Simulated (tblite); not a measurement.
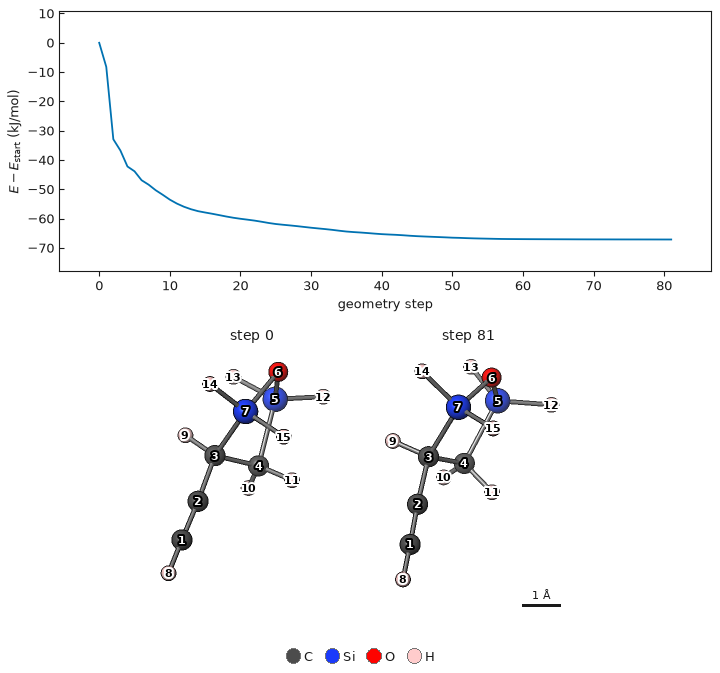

First and last geometry of a relaxation of C$_{4}$H$_{8}$OSi$_{2}$, with the history of the run. A ball-and-stick model, seen from a free direction.

Computed with GFN2-xTB geometry optimisation, gas phase (tblite). 

### What do the curves and the structures tell?

It converged. The atom that moves furthest after the best rigid fit is H11 (0.72 Å). Largest moves by element: H 0.72 Å, C 0.35 Å, Si 0.17 Å, O 0.17 Å. Some distances before and after: O6–Si7 1.728 → 1.636 Å, C3–Si7 1.867 → 1.926 Å, C3–C4 1.514 → 1.545 Å, Si5–H13 1.490 → 1.460 Å. Among the angles between lasting bonds that change: Si5–O6–Si7 106.1° → 120.6°, H10–C4–H11 113.6° → 106.3°, C4–C3–Si7 100.1° → 107.1°. Among other motions, torsion angles change about C4–Si5 by about 25°, C3–C4 by about 25°, C3–Si7 by about 20°. The energy falls by 67.1 kJ/mol in 81 geometry steps. Cost: 0.66 s on 1 thread of Intel(R) Xeon(R) CPU @ 2.60GHz, with other jobs on the host.

| step | E − E(0), kJ/mol |
| --- | --- |
| 0 | 0.00 |
| 1 | -8.22 |
| 2 | -32.92 |
| 3 | -36.75 |
| 4 | -42.21 |
| 5 | -43.85 |
| 6 | -46.90 |
| 7 | -48.42 |
| 8 | -50.32 |
| 9 | -51.88 |
| 10 | -53.53 |
| 14 | -57.46 |
| 17 | -58.81 |
| 21 | -60.36 |
| 25 | -61.84 |
| 29 | -62.84 |
| 32 | -63.57 |
| 36 | -64.59 |
| 40 | -65.30 |
| 44 | -65.85 |
| 47 | -66.19 |
| 51 | -66.57 |
| 55 | -66.84 |
| 59 | -66.99 |
| 62 | -67.02 |
| 66 | -67.06 |
| 70 | -67.09 |
| 74 | -67.10 |
| 77 | -67.11 |
| 81 | -67.12 |
